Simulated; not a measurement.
# Infrared and Raman lines of MoTe₂

A single layer of MoTe₂ with a hexagonal cell, 3.6 Å from its lowest to its highest nuclei, a = 3.491 Å in the plane. Zone-centre modes computed with PBEsol by linear response. Each line is drawn with a width of 6 cm⁻¹, chosen for the plot; the lines are those of transverse modes.

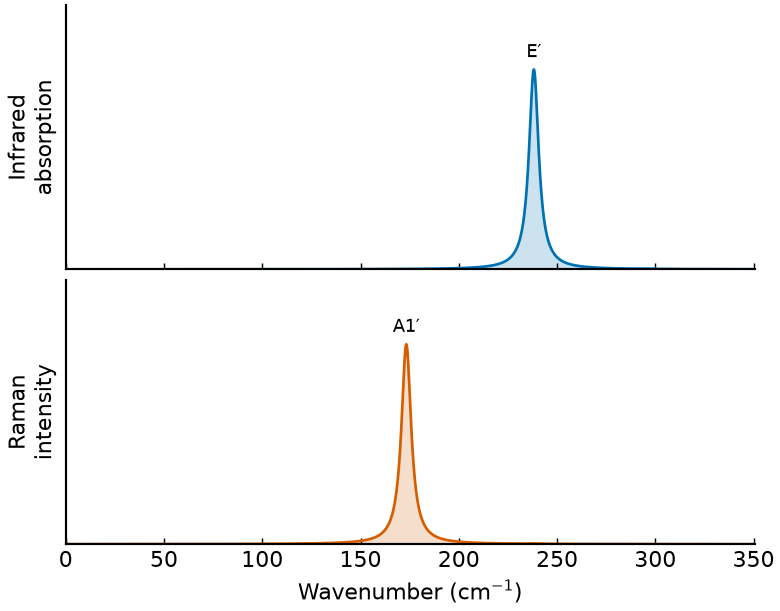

The primitive cell has three atoms, so there are 6 optical modes at the zone centre; they fall on four frequencies. Only the E′ mode at 238.2 cm⁻¹ shows in the infrared spectrum. Only the A1′ mode at 173.3 cm⁻¹ shows in the Raman spectrum. The mode at 118 cm⁻¹ has next to no strength in either spectrum.

Cost of the run (DFPT phonons and Raman tensors, PBEsol, Te2Mo, 3 atoms, k-mesh 12×12×1, cutoff 420 eV): 14 min of wall time on 8 threads of AMD EPYC 7R43 (Zen 3), shared host.
